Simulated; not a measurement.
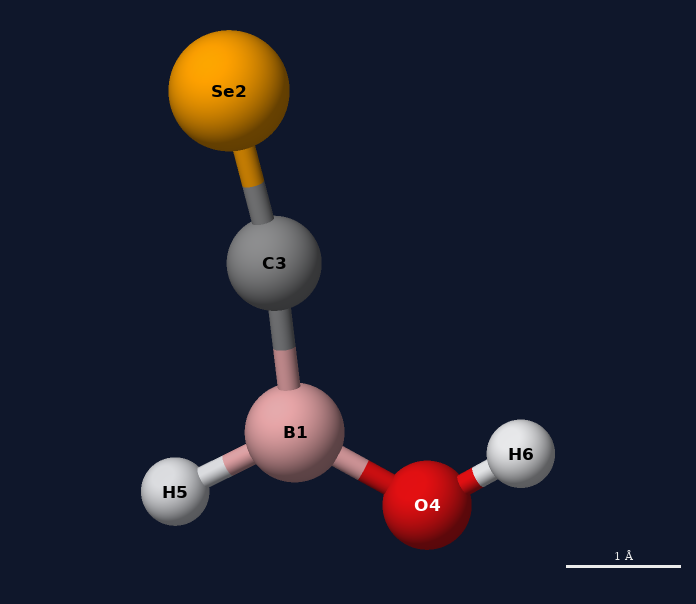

Atoms carry their numbers in the input. The species has charge +1 and is a spin singlet. Computed geometry: PBE-D4/def2-SVP optimisation. No frequency run is at hand to confirm it as a minimum.

What are the angles C3–B1–O4, C3–B1–H5, O4–B1–H5, B1–C3–Se2, B1–O4–H6?

```json
{"angle": "C3–B1–O4", "degrees": "124.7"}
{"angle": "C3–B1–H5", "degrees": "113.1"}
{"angle": "O4–B1–H5", "degrees": "122.3"}
{"angle": "B1–C3–Se2", "degrees": "172.5"}
{"angle": "B1–O4–H6", "degrees": "119.8"}
```

Time and hardware: the calculation behind this (6 atoms in its input) took 13 s of wall time on 2 threads of AMD EPYC 9R45. The host was shared, so the time is rough. The program was a development build.
